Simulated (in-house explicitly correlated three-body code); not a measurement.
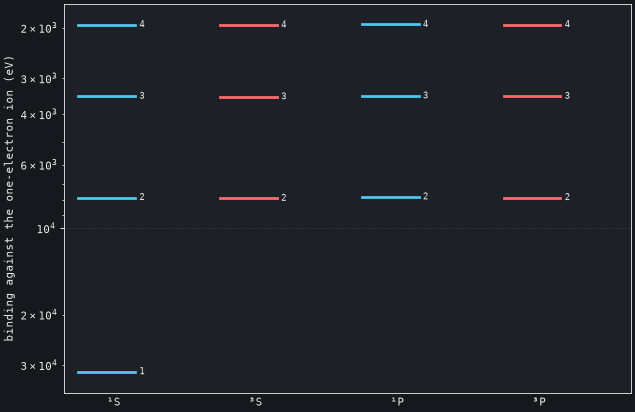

Two electrons around a point charge Z = 48.856. Computed variationally in 260 exponentially correlated functions with an in-house code, non-relativistic, converged to about 10⁻⁸ of the energy. The plot shows the bound S and P states that converged, by term and principal number n, on a logarithmic scale of binding.

Question: How do singlets and triplets lie?

Answer: The ground state is bound by 31.65 keV. The n = 2 states drawn run, from the deepest, 2 ³S (7870 eV), 2 ³P (7821 eV), 2 ¹S (7814 eV), 2 ¹P (7778 eV). Exchange puts 2 ³S below 2 ¹S by 56.5 eV and 2 ³P below 2 ¹P by 43.1 eV. Quantum defects n − (Z − 1)/√(2 E(binding)): 2 ³S 0.010, 2 ³P 0.004, 2 ¹S 0.003, 2 ¹P −0.002.

The calculation behind this took 21 s of wall time on one thread of AMD EPYC 9R14 (Zen 4). The host was shared with other jobs.
